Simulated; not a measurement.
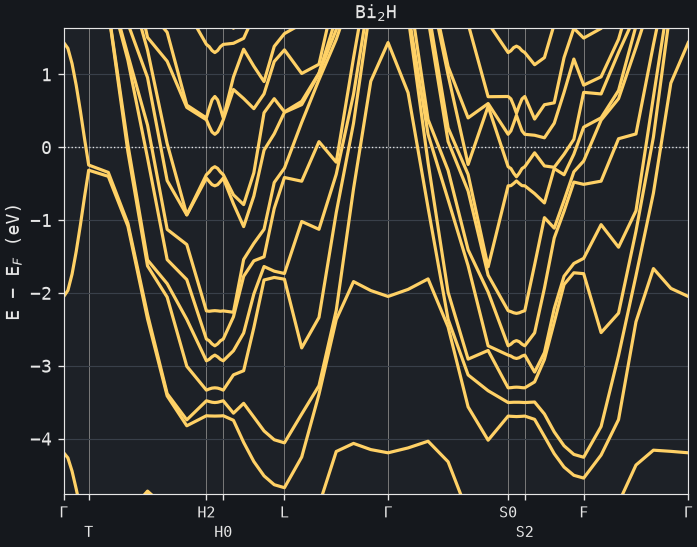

Band structure. Energies are counted from the Fermi level. The path runs straight from each named point to the next. The path has few k points, so lines between them are rough.

Structure: Bi2H, space group R-3m, 6 atoms in the cell, cell charge −1 e.

Level of theory: DFT with PBEsol, PAW plane waves, no spin polarisation, 9×9×9 k mesh, 420 eV cutoff, cold smearing of 0.19 eV.

### Is there a gap at the Fermi level?

A metal: bands cross the Fermi level along this path.

### Which levels at Γ lie nearest to the Fermi level?

At Γ the nearest levels lie 2.05 eV below and 1.44 eV above the Fermi level.

The structure was built from a prototype or by substitution, so it need not be a known phase. The atoms aren't at rest in this cell (largest force 0.3 eV/Å), so the relaxed material can differ. The cell carries a charge of -1 e on a uniform background. Spin-orbit coupling is left out, which matters for Bi.

Cost: the run behind this (6 atoms in its input) took 39 s (wall time) on one thread (processor not recorded). The program was a development build.
